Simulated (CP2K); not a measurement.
**Near-edge X-ray absorption of methylsilane by TDDFT**

Aim: the absorption lines of gas-phase methylsilane (Si L₂,₃ and C K edges), atom by atom, and how they depend on functional, basis and the core-level correction.

Main program and level: CP2K 2026.2; linear-response TDDFT with core-valence separation, all-electron GAPW.

## (1) The starting structure

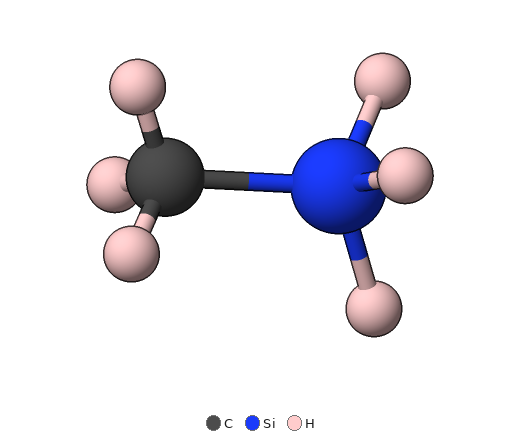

The starting structure, seen tilted (carbon dark grey, silicon blue, hydrogen pink).

Bond lengths: C1–Si2 1.844 Å, C1–H3 1.094 Å, C1–H4 1.094 Å, C1–H5 1.094 Å, Si2–H6 1.485 Å, Si2–H7 1.485 Å, Si2–H8 1.485 Å. Angles: C1–Si2–H6 110.4°, C1–Si2–H7 110.4°, C1–Si2–H8 110.4°, H6–Si2–H7 108.6°, H6–Si2–H8 108.6°, H7–Si2–H8 108.6°, Si2–C1–H3 111.2°, Si2–C1–H4 111.2°, Si2–C1–H5 111.2°, H3–C1–H4 107.7°, H3–C1–H5 107.7°, H4–C1–H5 107.7°.

## (2) Geometry

The start structure is a rough guess, built from the bonding pattern.

Input file run.inp:

```
&GLOBAL
  PROJECT mol
  RUN_TYPE GEO_OPT
  PRINT_LEVEL LOW
&END GLOBAL
&MOTION
  &GEO_OPT
    OPTIMIZER BFGS
    MAX_ITER 60
    MAX_FORCE 6.0E-4
    MAX_DR 6.0E-3
    RMS_DR 3.0E-3
  &END GEO_OPT
&END MOTION
&FORCE_EVAL
  &DFT
    BASIS_SET_FILE_NAME BASIS_MOLOPT_UZH
    POTENTIAL_FILE_NAME POTENTIAL_UZH
    CHARGE 0
    &MGRID
      CUTOFF 320
      REL_CUTOFF 40
    &END MGRID
    &SCF
      EPS_SCF 1.0E-6
      MAX_SCF 60
    &END SCF
    &XC
      &XC_FUNCTIONAL PBE
      &END XC_FUNCTIONAL
    &END XC
  &END DFT
  &SUBSYS
    &CELL
      ABC 10 10 10
      PERIODIC XYZ
    &END CELL
    &TOPOLOGY
      &CENTER_COORDINATES
      &END CENTER_COORDINATES
    &END TOPOLOGY
    &COORD
      C    -0.960700   -0.113100    0.016900
      Si    0.870700    0.102500   -0.015300
      H    -1.427300    0.571900    0.731500
      H    -1.234100   -1.132500    0.306300
      H    -1.399500    0.082400   -0.966300
      H     1.220500    1.490700   -0.409800
      H     1.484100   -0.834900   -0.990000
      H     1.446300   -0.167000    1.326700
    &END COORD
    &KIND C
      BASIS_SET TZV2P-MOLOPT-PBE-GTH-q4
      POTENTIAL GTH-PBE-q4
    &END KIND
    &KIND Si
      BASIS_SET TZV2P-MOLOPT-PBE-GTH-q4
      POTENTIAL GTH-PBE-q4
    &END KIND
    &KIND H
      BASIS_SET TZV2P-MOLOPT-PBE-GTH-q1
      POTENTIAL GTH-PBE-q1
    &END KIND
  &END SUBSYS
&END FORCE_EVAL
```

On the command line:

```bash
> OMP_NUM_THREADS=2 cp2k.psmp -i run.inp -o run.out
```

Numbers of over 12 decimals in the logs are rounded to 6 here.

The program printed:

```text
 [... set-up and first SCF ...]
    12 DIIS/Diag.  0.91E-06    0.5     0.00000060       -13.1670172311 -1.54E-11
  *** SCF run converged in    12 steps ***
  Electronic density on regular grids:        -13.9999999999        0.0000000001
  Core density on regular grids:               13.9999999985       -0.0000000015
  Total charge density on r-space grids:       -0.0000000014
  Total charge density g-space grids:          -0.0000000014
  Overlap energy of the core charge distribution:               8.87697e-07
[...]
Total charge density on r-space grids:       -0.0000000015
  Total charge density g-space grids:          -0.0000000015
  Overlap energy of the core charge distribution:               7.8924e-07
  Self energy of the core charge distribution:                -32.027933
  Core Hamiltonian energy:                                      9.315853
  Hartree energy:                                              14.608599
  Exchange-correlation energy:                                 -5.063986
  Total energy:                                               -13.167467
 ENERGY| Total FORCE_EVAL ( QS ) energy [hartree]            -13.167467
```

Run time: 35 s. Hardware: 2 threads of Arm Neoverse V1, shared host; peak memory 0.59 GiB.

The optimisation converged. Bond lengths (Å): C1–Si2 1.875, C–H 1.098, Si–H 1.492.

## (3) Si L₂,₃ edge, PBEh(45%), aug-pc-1

One atom of each bonding pattern is excited: Si2 (bonded to C and 3 H).

Input file run.inp:

```
&GLOBAL
  PROJECT mol
  RUN_TYPE ENERGY
  PRINT_LEVEL LOW
&END GLOBAL
&FORCE_EVAL
  &DFT
    BASIS_SET_FILE_NAME EMSL_BASIS_SETS
    POTENTIAL_FILE_NAME POTENTIAL
    AUTO_BASIS RI_XAS MEDIUM
    CHARGE 0
    &MGRID
      CUTOFF 300
      REL_CUTOFF 50
      NGRIDS 5
    &END MGRID
    &QS
      METHOD GAPW
    &END QS
    &POISSON
      PERIODIC NONE
      PSOLVER WAVELET
    &END POISSON
    &SCF
      SCF_GUESS ATOMIC
      EPS_SCF 1.0E-07
      MAX_SCF 60
    &END SCF
    &RELATIVISTIC
      METHOD ZORA
      ZORA_TYPE MP
      TRANSFORMATION ATOM
    &END RELATIVISTIC
    &XC
      &XC_FUNCTIONAL
        &HYB_GGA_XC_PBEH
          _BETA 0.45
        &END HYB_GGA_XC_PBEH
      &END XC_FUNCTIONAL
      &HF
        FRACTION 0.45
        &MEMORY
          MAX_MEMORY 3000
        &END MEMORY
      &END HF
    &END XC
    &XAS_TDP
      &DONOR_STATES
        DEFINE_EXCITED BY_INDEX
        ATOM_LIST 2
        STATE_TYPES 2p
        N_SEARCH 6
        LOCALIZE
      &END DONOR_STATES
      TAMM_DANCOFF T
      N_EXCITED 16
      EXCITATIONS RCS_SINGLET
      EXCITATIONS RCS_TRIPLET
      SOC
      GRID Si 150 200
      &KERNEL
        RI_REGION 3
        &XC_FUNCTIONAL
          &HYB_GGA_XC_PBEH
            _BETA 0.45
          &END HYB_GGA_XC_PBEH
        &END XC_FUNCTIONAL
        &EXACT_EXCHANGE
          FRACTION 0.45
        &END EXACT_EXCHANGE
      &END KERNEL
    &END XAS_TDP
    &LOCALIZE
    &END LOCALIZE
  &END DFT
  &SUBSYS
    &CELL
      ABC 11 11 11
      PERIODIC NONE
    &END CELL
    &TOPOLOGY
      &CENTER_COORDINATES
      &END CENTER_COORDINATES
    &END TOPOLOGY
    &COORD
      C    -0.982726   -0.114582    0.016267
      Si    0.879378    0.103189   -0.015156
      H    -1.446514    0.574278    0.735471
      H    -1.251707   -1.139255    0.307612
      H    -1.418846    0.082120   -0.972505
      H     1.244606    1.495228   -0.410203
      H     1.507343   -0.835228   -0.991007
      H     1.468465   -0.165750    1.329522
    &END COORD
    &KIND C
      BASIS_SET aug-pc-1
      POTENTIAL ALL
    &END KIND
    &KIND Si
      BASIS_SET aug-pc-1
      POTENTIAL ALL
    &END KIND
    &KIND H
      BASIS_SET aug-pc-1
      POTENTIAL ALL
    &END KIND
  &END SUBSYS
&END FORCE_EVAL
```

The program printed:

```text
[banner, memory and clock lines left out]
 [... set-up lines ...]
 [... banner ...]
 TOTAL NUMBERS AND MAXIMUM NUMBERS
  Total number of            - Atomic kinds:                                   3
                             - Atoms:                                          8
                             - Shell sets:                                    46
                             - Shells:                                        50
                             - Primitive Cartesian functions:                 80
                             - Cartesian basis functions:                    108
                             - Spherical basis functions:                    104
  Maximum angular momentum of the orbital basis functions:                     2
 SCF PARAMETERS         Density guess:                                    ATOMIC
                        max_scf:                                              60
                        max_scf_history:                                       0
                        max_diis:                                              4
                        eps_scf:                                        1.00E-07
                        eps_scf_history:                                0.00E+00
                        eps_diis:                                       1.00E-01
                        eps_eigval:                                     1.00E-05
                        level_shift [a.u.]:                             0.000000
                        Mixing method:                           DIRECT_P_MIXING
                        No outer SCF
 Extrapolation method: initial_guess
 Number of electrons:                                                         26
 Number of occupied orbitals:                                                 13
 Number of molecular orbitals:                                                13
 Number of orbital functions:                                                104
 Number of independent orbital functions:                                    104
 SCF WAVEFUNCTION OPTIMIZATION
  Step     Update method      Time    Convergence         Total energy    Change
     1 P_Mix/Diag. 0.40E+00    4.8     0.39188504      -332.1010326279 -3.32E+02
     2 P_Mix/Diag. 0.40E+00    1.3     0.22944079      -331.9675222348  1.34E-01
     3 P_Mix/Diag. 0.40E+00    1.3     0.13614639      -331.9298974745  3.76E-02
     4 P_Mix/Diag. 0.40E+00    1.3     0.08164865      -331.9240243357  5.87E-03
     5 DIIS/Diag.  0.46E-02    1.3     0.04876659      -331.9267132280 -2.69E-03
     6 DIIS/Diag.  0.17E-02    1.3     0.00790079      -331.9399578241 -1.32E-02
     7 DIIS/Diag.  0.51E-02    1.3     0.01221896      -331.9399279196  2.99E-05
     8 DIIS/Diag.  0.46E-03    1.3     0.00022995      -331.9399616974 -3.38E-05
     9 DIIS/Diag.  0.72E-04    1.3     0.00009324      -331.9399618067 -1.09E-07
    10 DIIS/Diag.  0.60E-05    1.3     0.00000446      -331.9399618148 -8.14E-09
    11 DIIS/Diag.  0.99E-06    1.3     0.00000071      -331.9399618149 -5.35E-11
    12 DIIS/Diag.  0.25E-06    1.3     0.00000027      -331.9399618149 -2.05E-12
    13 DIIS/Diag.  0.95E-07    1.3     0.00000006      -331.9399618149  1.71E-13
  *** SCF run converged in    13 steps ***
  Electronic density on regular grids:        -17.7719281144        8.2280718856
  Core density on regular grids:               26.0000000000       -0.0000000000
  Hard and soft densities (Lebedev):         -110.5235272843     -102.2954558284
  Total Rho_soft + Rho1_hard - Rho1_soft      -25.9999995703
  Total charge density (r-space):               0.0000004297
  Total Rho_soft + Rho0_soft (g-space):         0.0000001455
  Overlap energy of the core charge distribution:               2.19421e-06
  Self energy of the core charge distribution:               -163.235998
  Core Hamiltonian energy:                                   -167.221502
  Hartree energy:                                              46.742491
  Exchange-correlation energy:                                 -4.734394
  Hartree-Fock Exchange energy:                               -12.443756
  GAPW| Exc from hard and soft atomic rho1:                   -11.256971
  GAPW| local Eh = 1 center integrals:                        -19.789834
  Total energy:                                              -331.939962
  !===========================================================================!
  !                              XAS TDP                                      !
  !    Starting TDDFPT driven X-rays absorption spectroscopy calculations     !
  !===========================================================================!
  # Create and initialize the XAS_TDP environment
 LOCALIZE| The spread relative to a set of orbitals is computed
 LOCALIZE| Orbitals to be localized: Those with index between          1 and        6
 LOCALIZE| Spread defined by the Berry phase operator
 LOCALIZE| Optimal unitary transformation generated by Jacobi algorithm
  XAS_TDP| Reference calculation: Restricted Closed-Shell Kohn-Sham
  XAS_TDP| Tamm-Dancoff Approximation (TDA): On
  XAS_TDP| Transition Dipole Representation: VELOCITY
  XAS_TDP| EPS_PGF_XAS: 1.0E-05 (= EPS_PGF_ORB)
  XAS_TDP| EPS_FILTER: 1.0E-10
  XAS_TDP| Radial Grid(s) Info: Kind,  na,  nr
                                  Si, 150, 200
  XAS_TDP| RI Region's Radius:  3.00 Ang
  XAS_TDP| XC Kernel Functional(s) used for the kernel:
 [... set-up lines ...]
  XAS_TDP| Exact Exchange Kernel: Yes
  EXACT_EXCHANGE| Scale: 0.450
  EXACT_EXCHANGE| Potential : Coulomb
  EXACT_EXCHANGE| EPS_SCREENING: 1.0E-08
  XAS_TDP| Overlap matrix occupation:  1.00
  # Localizing core orbitals for better identification
    Spread Functional     sum_in -w_i ln(|z_in|^2)    sum_in w_i(1-|z_in|^2)
                          sum_in w_i(1-|z_in|^2)/n
    Initial Spread (Berry) :                 1.5886687615        1.5784386265
                                             0.2630731044
    Localization by iterative Jacobi rotation
    Localization  for spin   1 converged in   2675 iterations
    Spread Functional     sum_in -w_i ln(|z_in|^2)    sum_in w_i(1-|z_in|^2)
                          sum_in w_i(1-|z_in|^2)/n
    Total Spread (Berry) :                   1.2876793030        1.2822534897
                                             0.2137089150
  # Diagonalize localized MOs wrt the KS matrix in the subspace of each excited
    atom for better donor state identification.
  # Assign the relevant subset of the    6  lowest energy MOs to excited atoms
                    Associated    Associated        Distance to   MO spread (Ang^2)
  Spin  MO index    atom index     atom kind    MO center (Ang)   -w_i ln(|z_ij|^2)
     1         1             2            Si          4.164E-07           4.681E-03
     1         3             2            Si          3.757E-05           1.074E-01
     1         4             2            Si          2.393E-05           1.017E-01
     1         5             2            Si          2.242E-05           1.017E-01
     1         6             2            Si          5.872E-05           1.017E-01
  # Integrating the xc kernel on the atomic grids ...
      Excited atom, natoms in RI_REGION:
                 2                    8
  # Computing the RI 3-center Coulomb integrals ...
  # Computing the RI 3-center Exchange integrals for batch    1(/   1) of 1 atoms of kind: Si
  # Start of calculations for donor state of type 2p for atom   2 of kind Si
    The following localized MO(s) have been associated with the donor state(s)
    based on the overlap with the components of a minimal STO basis:
                                             Spin   MO index     overlap(sum)
                                                1          4          1.13264
                                                1          5          1.12936
                                                1          6          1.02319
    The next best overlap for spin 1 is 0.00006 for MO with index    3
    Mulliken population analysis retricted to the associated MO(s) yields:
                                                  Spin  MO index     charge
                                                     1         4      1.000
                                                     1         5      1.000
                                                     1         6      1.000
    Calculations done:
    First singlet XAS excitation energy (eV):                101.336437
    First triplet XAS excitation energy (eV):                101.099833
    First SOC XAS excitation energy (eV):                    100.949080
  !===========================================================================!
  !     End of TDDFPT driven X-rays absorption spectroscopy calculations      !
  !===========================================================================!
 ENERGY| Total FORCE_EVAL ( QS ) energy [hartree]           -331.939962
```

Wall time 28 s (2 threads); peak memory 1.1 GiB; 48 s of CPU time.

104 basis functions. The leading line of an atom is its first one with 35 % of the strongest within 2.5 eV of its lowest line over the strength cut. The first lines with a strength over 0.0003, states within 0.01 eV together:

```csv
atom,energy (eV),states,"strength, one atom"
Si2 (bonded to C and 3 H),101.15,1,0.0069
,101.62,1,0.0008
,101.64,2,0.0035
,101.66,5,0.0099
,101.68,1,0.0008
,101.72,3,0.0166
,102.22,2,0.0058
```

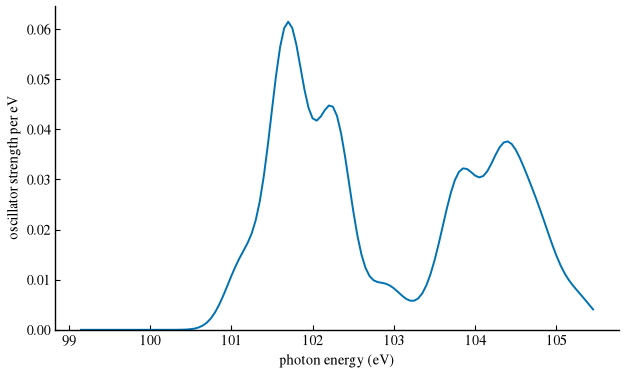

The Si L₂,₃ spectrum of all atoms, Gaussian full width 0.5 eV.

## (4) GW2X correction, Si L₂,₃ edge

Changed: GW2X switched on. The orbitals of the earlier run with this functional and basis are copied in, so most of the SCF is skipped.

run.inp: that of step 3 with these lines changed.

```diff
@@ -24,3 +24,3 @@
     &SCF
-      SCF_GUESS ATOMIC
+      SCF_GUESS RESTART
       EPS_SCF 1.0E-07
@@ -71,2 +71,4 @@
       &END KERNEL
+      &GW2X
+      &END GW2X
     &END XAS_TDP
```

The program printed:

```text
 [... SCF ...]
 Total energy:                                              -331.939962
 [...]
  # Start of calculations for donor state of type 2p for atom   2 of kind Si
    The following localized MO(s) have been associated with the donor state(s)
    based on the overlap with the components of a minimal STO basis:
                                             Spin   MO index     overlap(sum)
                                                1          4          1.13264
                                                1          5          1.12936
                                                1          6          1.02319
    The next best overlap for spin 1 is 0.00006 for MO with index    3
    Mulliken population analysis retricted to the associated MO(s) yields:
                                                  Spin  MO index     charge
                                                     1         4      1.000
                                                     1         5      1.000
                                                     1         6      1.000
    - GW2X correction for donor MO with spin  1 and MO index    4:
                             iteration                convergence (eV)
                                     1                        5.591596
                                     2                        1.147330
                                     3                       -0.000131
      Final GW2X shift for this donor MO (eV):   3.835587
    - GW2X correction for donor MO with spin  1 and MO index    5:
                             iteration                convergence (eV)
                                     1                        6.121432
[...]
Final GW2X shift for this donor MO (eV):   3.874903
    - GW2X correction for donor MO with spin  1 and MO index    6:
                             iteration                convergence (eV)
[...]
3                        0.013101
                                     4                        0.000480
      Final GW2X shift for this donor MO (eV):   3.844887
    Calculations done:
    First singlet XAS excitation energy (eV):                105.172208
    First triplet XAS excitation energy (eV):                104.944988
    First SOC XAS excitation energy (eV):                    104.795733
    Ionization potentials for XPS (GW2X + SOC):              108.066378
                                                             107.515124
                                                             107.478066
  !===========================================================================!
  !     End of TDDFPT driven X-rays absorption spectroscopy calculations      !
  !===========================================================================!
 ENERGY| Total FORCE_EVAL ( QS ) energy [hartree]           -331.157632
```

Elapsed: 13 s, on 2 threads; peak memory 1.1 GiB; 21 s of CPU time.

The closing ENERGY line (-331.158 Ha) differs from the SCF total energy (-331.940 Ha); it is printed after the GW2X step and isn't used here.

The lowest line over the strength cut lies at 105.00 eV, against 101.15 eV (PBEh(45%), aug-pc-1).

Core ionisation energies at this level: Si2 107.48/107.52/108.07 eV; the 2p½ level lies 0.57 eV above the 2p3/2 pair.

[end of part 1 of 3]

[Banner, clock and machine lines of the logs are left out without a mark of their own.]

[Logs are printed without paths, hosts, clocks, repeated set-up lines and the standing remarks that a program may print on its own settings, such as how far it seeks lower states.]

[Hosts, paths, dates, database ids (printed as entryN), source tags and the programs' standing remarks are cut or masked in the printed files.]
